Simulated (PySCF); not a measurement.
# C2H7FOSi: core binding energies at several levels of theory, part 3 of 4

PySCF 2.14.0. Atoms count from 0. The steps go on from the part before.

## (8) X-ray photoelectron lines: SCAN, X2C

Job settings and geometry (Å):

```
{"job": {"kind": "xps", "basis": "pcX-1"}, "charge": 0, "multiplicity": 1}
O      1.638584     0.945402     1.133729
Si     1.389256    -0.178325    -0.067200
C     -0.396036    -0.801317    -0.010373
C     -1.407138     0.283094    -0.305727
F     -1.113503     1.425428     0.431259
H      0.876289     1.527300     1.241343
H      1.638289     0.384963    -1.433758
H      2.328441    -1.308830     0.173813
H     -0.576022    -1.237830     0.986843
H     -0.516011    -1.619036    -0.741829
H     -2.436153    -0.015161    -0.045415
H     -1.386318     0.566841    -1.371526
```

Method: delta-SCF UKS SCAN, pcX-1 on the ionised atom, pcseg-1 elsewhere, spin-free X2C.

Log:

```text
ground state, core basis on atom 0 (O), 119 functions
  cycle   1  E = -545.43772180  |g| = 9.00e-01
  cycle   2  E = -545.07306965  |g| = 1.65e+00
  cycle   3  E = -545.57263523  |g| = 1.93e-01
  cycle   4  E = -545.58002565  |g| = 7.35e-02
  cycle   5  E = -545.58124076  |g| = 1.48e-02
  cycle   6  E = -545.58127919  |g| = 6.86e-03
  cycle   7  E = -545.58128789  |g| = 3.19e-03
  cycle   8  E = -545.58128930  |g| = 3.27e-04
  E(ground) = -545.61337340 Eh
hole in O 1s of atom 0
  cycle   1  E = -524.99611895  |g| = 2.21e+00
  cycle   2  E = -524.61698854  |g| = 2.11e+00
  cycle   3  E = -525.74601949  |g| = 4.00e-01
  cycle   4  E = -525.78137526  |g| = 1.89e-01
  cycle   5  E = -525.79351276  |g| = 5.34e-02
  cycle   6  E = -525.79427289  |g| = 1.91e-02
  cycle   7  E = -525.79443603  |g| = 5.31e-03
  cycle   8  E = -525.79445162  |g| = 1.29e-03
  cycle   9  E = -525.79445256  |g| = 5.00e-04
  cycle  10  E = -525.79445179  |g| = 2.09e-04
  E(ion) = -525.82815207 Eh   <S^2> = 0.7610   hole on atom = 1.000   binding energy = 538.383 eV
ground state, core basis on atom 1 (Si), 131 functions
  cycle   1  E = -545.67745755  |g| = 1.83e-01
  cycle   2  E = -545.67751073  |g| = 3.78e-02
  cycle   3  E = -545.67742411  |g| = 3.42e-02
  cycle   4  E = -545.67759210  |g| = 1.27e-02
  cycle   5  E = -545.67762208  |g| = 6.12e-04
  cycle   6  E = -545.67762196  |g| = 1.01e-04
  E(ground) = -545.67104455 Eh
hole in Si 1s of atom 1
  cycle   1  E = -476.73769161  |g| = 4.35e+00
  cycle   2  E = -477.00074895  |g| = 2.05e+00
  cycle   3  E = -477.50722887  |g| = 7.49e-01
  cycle   4  E = -477.72167230  |g| = 3.95e-01
  cycle   5  E = -477.77525843  |g| = 1.28e-01
  cycle   6  E = -477.78271920  |g| = 2.57e-02
  cycle   7  E = -477.78293696  |g| = 1.48e-02
  cycle   8  E = -477.78304998  |g| = 3.91e-03
  cycle   9  E = -477.78305504  |g| = 2.02e-03
  cycle  10  E = -477.78305764  |g| = 2.93e-04
  E(ion) = -477.78482634 Eh   <S^2> = 0.7521   hole on atom = 1.000   binding energy = 1847.278 eV
hole in Si 2p of atom 1
  cycle   1  E = -541.39548438  |g| = 1.23e+00
  cycle   2  E = -541.34790908  |g| = 1.03e+00
  cycle   3  E = -541.66568103  |g| = 3.01e-01
  cycle   4  E = -541.69970010  |g| = 1.36e-01
  cycle   5  E = -541.70597567  |g| = 3.83e-02
  cycle   6  E = -541.70667530  |g| = 9.81e-03
  cycle   7  E = -541.70672113  |g| = 3.54e-03
  cycle   8  E = -541.70672615  |g| = 1.31e-03
  cycle   9  E = -541.70672786  |g| = 3.86e-04
  E(ion) = -541.71143095 Eh   <S^2> = 0.7513   hole on atom = 1.002   binding energy = 107.747 eV
  2p3/2 = 107.504 eV   2p1/2 = 108.126 eV
ground state, core basis on atom 2 (C), 119 functions
  cycle   1  E = -545.57877839  |g| = 4.86e-02
  cycle   2  E = -545.57857791  |g| = 5.56e-02
  cycle   3  E = -545.57933651  |g| = 9.77e-03
  cycle   4  E = -545.57935110  |g| = 4.15e-03
  cycle   5  E = -545.57935570  |g| = 1.36e-03
  cycle   6  E = -545.57935422  |g| = 1.81e-04
  E(ground) = -545.61419318 Eh
hole in C 1s of atom 2
  cycle   1  E = -534.33202332  |g| = 1.51e+00
  cycle   2  E = -533.62006712  |g| = 1.84e+00
  cycle   3  E = -534.83194178  |g| = 4.12e-01
  cycle   4  E = -534.86816222  |g| = 2.87e-01
  cycle   5  E = -534.89636365  |g| = 5.07e-02
  cycle   6  E = -534.89725141  |g| = 1.91e-02
  cycle   7  E = -534.89737954  |g| = 5.70e-03
  cycle   8  E = -534.89739421  |g| = 2.28e-03
  cycle   9  E = -534.89739844  |g| = 9.11e-04
  cycle  10  E = -534.89739856  |g| = 3.99e-04
  E(ion) = -534.93147166 Eh   <S^2> = 0.7675   hole on atom = 1.000   binding energy = 290.692 eV
ground state, core basis on atom 3 (C), 119 functions
  cycle   1  E = -545.57847692  |g| = 4.46e-02
  cycle   2  E = -545.57810001  |g| = 5.83e-02
  cycle   3  E = -545.57890554  |g| = 5.56e-03
  cycle   4  E = -545.57890827  |g| = 4.89e-03
  cycle   5  E = -545.57891325  |g| = 5.95e-04
  cycle   6  E = -545.57891200  |g| = 1.54e-04
  E(ground) = -545.61364919 Eh
hole in C 1s of atom 3
  cycle   1  E = -534.24810775  |g| = 1.50e+00
  cycle   2  E = -531.27461308  |g| = 2.55e+00
  cycle   3  E = -534.38101619  |g| = 1.02e+00
  cycle   4  E = -534.72009673  |g| = 4.26e-01
  cycle   5  E = -534.78572488  |g| = 1.50e-01
  cycle   6  E = -534.79174869  |g| = 6.95e-02
  cycle   7  E = -534.79344413  |g| = 1.68e-02
  cycle   8  E = -534.79357395  |g| = 4.22e-03
  cycle   9  E = -534.79358847  |g| = 1.90e-03
  cycle  10  E = -534.79359280  |g| = 1.13e-03
  cycle  11  E = -534.79359290  |g| = 4.04e-04
  E(ion) = -534.82846902 Eh   <S^2> = 0.7723   hole on atom = 1.000   binding energy = 293.480 eV
ground state, core basis on atom 4 (F), 119 functions
  cycle   1  E = -545.57555754  |g| = 4.67e-02
  cycle   2  E = -545.57535142  |g| = 4.58e-02
  cycle   3  E = -545.57585924  |g| = 1.14e-02
  cycle   4  E = -545.57588054  |g| = 6.02e-03
  cycle   5  E = -545.57588442  |g| = 5.48e-04
  cycle   6  E = -545.57588257  |g| = 1.24e-04
  E(ground) = -545.61297147 Eh
hole in F 1s of atom 4
  cycle   1  E = -519.23675103  |g| = 2.57e+00
  cycle   2  E = -518.39827755  |g| = 2.39e+00
  cycle   3  E = -519.79863194  |g| = 8.00e-01
  cycle   4  E = -520.05543694  |g| = 3.75e-01
  cycle   5  E = -520.09860642  |g| = 1.49e-01
  cycle   6  E = -520.10656950  |g| = 4.87e-02
  cycle   7  E = -520.10760306  |g| = 4.65e-03
  cycle   8  E = -520.10761192  |g| = 2.88e-03
  cycle   9  E = -520.10761575  |g| = 7.98e-04
  cycle  10  E = -520.10761739  |g| = 2.82e-04
  E(ion) = -520.15028782 Eh   <S^2> = 0.7567   hole on atom = 1.000   binding energy = 692.875 eV
```

Wall time 26 s (1 thread of Arm Neoverse V1, shared host); peak memory 0.54 GiB.

The holes in one table. −ε is the ground-state orbital energy:

```tsv
hole	stands for	environment	ΔSCF (eV; 2p as the shell's mean)	−ε (eV)	⟨S²⟩
O1s on O0	O0	oxygen bonded to Si, H	538.38	516.1	0.761
Si1s on Si1	Si1	silicon bonded to C, O, 2 H	1847.28	1793.8	0.752
Si2p on Si1	Si1	silicon bonded to C, O, 2 H	107.71	96.6	0.751
C1s on C2	C2	sp3 CH2 bonded to Si	290.69	273.7	0.767
C1s on C3	C3	sp3 CH2 bonded to F	293.48	276.0	0.772
F1s on F4	F4	fluorine on an sp3 carbon	692.87	666.2	0.757
```

With the spin-orbit splitting: Si1 2p3/2 107.50, 2p1/2 108.13 eV. The table gives each 2p level as the mean over the whole 2p shell (two parts 2p3/2, one part 2p1/2), which differs a little from the single hole in the log.

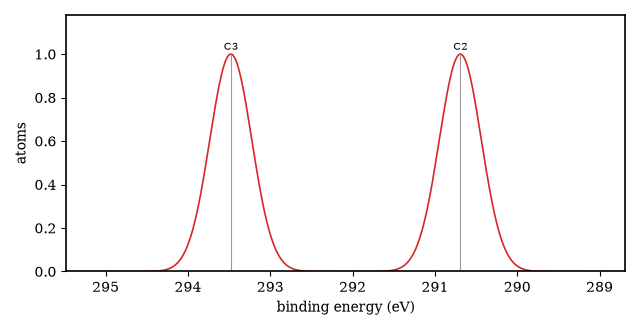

The C1s photoelectron lines, weighted by the number of atoms. Lines are broadened to a width of 0.60 eV (Gaussian).

## (9) Core holes by ΔSCF: SCAN, X2C

Same as in step 8 but for these lines:

```diff
@@ -1,2 +1,2 @@
-{"job": {"kind": "xps", "basis": "pcX-1"}, "charge": 0, "multiplicity": 1}
+{"job": {"kind": "xps", "basis": "def2-TZVP"}, "charge": 0, "multiplicity": 1}
 O      1.638584     0.945402     1.133729
```

Level: delta-SCF UKS SCAN, def2-TZVP on the ionised atom, pcseg-1 elsewhere, spin-free X2C.

Log:

```text
ground state, core basis on atom 0 (O), 126 functions
  cycle   1  E = -545.47488488  |g| = 9.18e-01
  cycle   2  E = -545.05551945  |g| = 1.72e+00
  cycle   3  E = -545.61737156  |g| = 2.02e-01
  cycle   4  E = -545.62561679  |g| = 7.92e-02
  cycle   5  E = -545.62698699  |g| = 1.59e-02
  cycle   6  E = -545.62703322  |g| = 7.34e-03
  cycle   7  E = -545.62704249  |g| = 2.55e-03
  cycle   8  E = -545.62704431  |g| = 3.10e-04
  E(ground) = -545.66005466 Eh
hole in O 1s of atom 0
  cycle   1  E = -525.03484559  |g| = 2.13e+00
  cycle   2  E = -524.69457652  |g| = 1.89e+00
  cycle   3  E = -525.75074557  |g| = 4.53e-01
  cycle   4  E = -525.80650319  |g| = 1.90e-01
  cycle   5  E = -525.81846208  |g| = 5.94e-02
  cycle   6  E = -525.81947384  |g| = 1.82e-02
  cycle   7  E = -525.81962684  |g| = 4.10e-03
  cycle   8  E = -525.81963631  |g| = 1.30e-03
  cycle   9  E = -525.81963766  |g| = 4.53e-04
  E(ion) = -525.85396339 Eh   <S^2> = 0.7607   hole on atom = 1.000   binding energy = 538.951 eV
ground state, core basis on atom 1 (Si), 128 functions
  cycle   1  E = -545.63048537  |g| = 9.19e-02
  cycle   2  E = -545.62767213  |g| = 1.51e-01
  cycle   3  E = -545.63181326  |g| = 1.61e-02
  cycle   4  E = -545.63185309  |g| = 2.07e-03
  cycle   5  E = -545.63185450  |g| = 6.26e-04
  cycle   6  E = -545.63185473  |g| = 1.61e-04
  E(ground) = -545.62614438 Eh
hole in Si 1s of atom 1
  cycle   1  E = -476.67481974  |g| = 2.95e+00
  cycle   2  E = -476.85778787  |g| = 1.66e+00
  cycle   3  E = -477.36529114  |g| = 6.72e-01
  cycle   4  E = -477.57367002  |g| = 2.69e-01
  cycle   5  E = -477.59594702  |g| = 1.04e-01
  cycle   6  E = -477.60109068  |g| = 1.71e-02
  cycle   7  E = -477.60122312  |g| = 6.99e-03
  cycle   8  E = -477.60124666  |g| = 2.73e-03
  cycle   9  E = -477.60124908  |g| = 9.60e-04
  cycle  10  E = -477.60124935  |g| = 2.77e-04
  E(ion) = -477.60351691 Eh   <S^2> = 0.7519   hole on atom = 1.000   binding energy = 1850.990 eV
hole in Si 2p of atom 1
  cycle   1  E = -541.35159889  |g| = 1.18e+00
  cycle   2  E = -541.28097880  |g| = 9.82e-01
  cycle   3  E = -541.60661748  |g| = 3.40e-01
  cycle   4  E = -541.65322272  |g| = 1.31e-01
  cycle   5  E = -541.65929493  |g| = 3.55e-02
  cycle   6  E = -541.65987937  |g| = 1.07e-02
  cycle   7  E = -541.65993756  |g| = 2.50e-03
  cycle   8  E = -541.65994120  |g| = 1.26e-03
  cycle   9  E = -541.65994169  |g| = 4.49e-04
  E(ion) = -541.66651092 Eh   <S^2> = 0.7512   hole on atom = 1.003   binding energy = 107.747 eV
  2p3/2 = 107.512 eV   2p1/2 = 108.124 eV
ground state, core basis on atom 2 (C), 126 functions
  cycle   1  E = -545.59991805  |g| = 2.69e-02
  cycle   2  E = -545.59993769  |g| = 2.50e-02
  cycle   3  E = -545.60009124  |g| = 6.38e-03
  cycle   4  E = -545.60009885  |g| = 2.30e-03
  cycle   5  E = -545.60009899  |g| = 6.02e-04
  cycle   6  E = -545.60010160  |g| = 2.12e-04
  E(ground) = -545.63517116 Eh
hole in C 1s of atom 2
  cycle   1  E = -534.35140147  |g| = 1.47e+00
  cycle   2  E = -533.66477942  |g| = 1.71e+00
  cycle   3  E = -534.81749351  |g| = 4.56e-01
  cycle   4  E = -534.87354912  |g| = 2.89e-01
  cycle   5  E = -534.90244865  |g| = 4.54e-02
  cycle   6  E = -534.90317340  |g| = 2.08e-02
  cycle   7  E = -534.90332729  |g| = 5.64e-03
  cycle   8  E = -534.90334199  |g| = 2.23e-03
  cycle   9  E = -534.90334663  |g| = 9.54e-04
  cycle  10  E = -534.90334700  |g| = 3.92e-04
  E(ion) = -534.93735366 Eh   <S^2> = 0.7665   hole on atom = 1.000   binding energy = 291.102 eV
ground state, core basis on atom 3 (C), 126 functions
  cycle   1  E = -545.60124044  |g| = 2.03e-02
  cycle   2  E = -545.60118264  |g| = 2.57e-02
  cycle   3  E = -545.60131542  |g| = 4.79e-03
  cycle   4  E = -545.60131812  |g| = 2.32e-03
  cycle   5  E = -545.60131900  |g| = 3.37e-04
  E(ground) = -545.63657825 Eh
hole in C 1s of atom 3
  cycle   1  E = -534.27031169  |g| = 1.46e+00
  cycle   2  E = -531.32914033  |g| = 2.41e+00
  cycle   3  E = -534.35243574  |g| = 1.06e+00
  cycle   4  E = -534.71430969  |g| = 4.54e-01
  cycle   5  E = -534.79288470  |g| = 1.67e-01
  cycle   6  E = -534.79994090  |g| = 9.02e-02
  cycle   7  E = -534.80290257  |g| = 1.81e-02
  cycle   8  E = -534.80305352  |g| = 4.44e-03
  cycle   9  E = -534.80307054  |g| = 2.03e-03
  cycle  10  E = -534.80307469  |g| = 1.26e-03
  cycle  11  E = -534.80307560  |g| = 4.19e-04
  E(ion) = -534.83800724 Eh   <S^2> = 0.7709   hole on atom = 1.000   binding energy = 293.844 eV
ground state, core basis on atom 4 (F), 126 functions
  cycle   1  E = -545.63691386  |g| = 5.51e-02
  cycle   2  E = -545.63638082  |g| = 7.68e-02
  cycle   3  E = -545.63720011  |g| = 1.24e-02
  cycle   4  E = -545.63722010  |g| = 4.32e-03
  cycle   5  E = -545.63722507  |g| = 2.64e-04
  E(ground) = -545.67421191 Eh
hole in F 1s of atom 4
  cycle   1  E = -519.28445940  |g| = 2.46e+00
  cycle   2  E = -518.41333082  |g| = 2.19e+00
  cycle   3  E = -519.78336796  |g| = 8.65e-01
  cycle   4  E = -520.10146537  |g| = 3.55e-01
  cycle   5  E = -520.13629538  |g| = 1.60e-01
  cycle   6  E = -520.14543546  |g| = 5.31e-02
  cycle   7  E = -520.14664661  |g| = 4.79e-03
  cycle   8  E = -520.14665756  |g| = 2.60e-03
  cycle   9  E = -520.14665935  |g| = 8.20e-04
  cycle  10  E = -520.14665951  |g| = 3.18e-04
  E(ion) = -520.18964076 Eh   <S^2> = 0.7564   hole on atom = 1.000   binding energy = 693.471 eV
```

Run time: 31 s. Hardware: 1 thread of Arm Neoverse V1, shared host; peak memory 0.54 GiB.

The holes in one table. −ε is the ground-state orbital energy:

```tsv
hole	stands for	environment	ΔSCF (eV; 2p as the shell's mean)	−ε (eV)	⟨S²⟩
O1s on O0	O0	oxygen bonded to Si, H	538.95	516.3	0.761
Si1s on Si1	Si1	silicon bonded to C, O, 2 H	1850.99	1794.6	0.752
Si2p on Si1	Si1	silicon bonded to C, O, 2 H	107.72	96.5	0.751
C1s on C2	C2	sp3 CH2 bonded to Si	291.10	273.7	0.766
C1s on C3	C3	sp3 CH2 bonded to F	293.84	276.0	0.771
F1s on F4	F4	fluorine on an sp3 carbon	693.47	666.7	0.756
```

With the spin-orbit splitting: Si1 2p3/2 107.51, 2p1/2 108.12 eV. The table gives each 2p level as the mean over the whole 2p shell (two parts 2p3/2, one part 2p1/2), which differs a little from the single hole in the log.

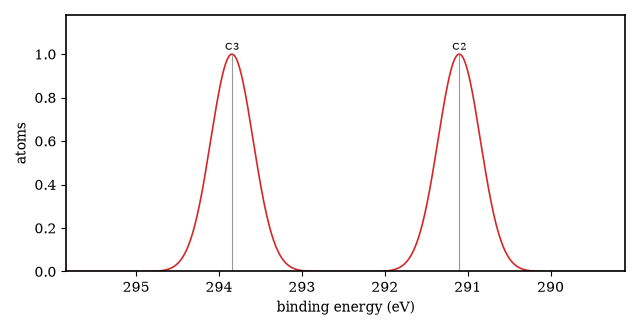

The C1s photoelectron lines, weighted by the number of atoms. Lines are broadened to a width of 0.60 eV (Gaussian).

(Continued in part 4 of 4.)
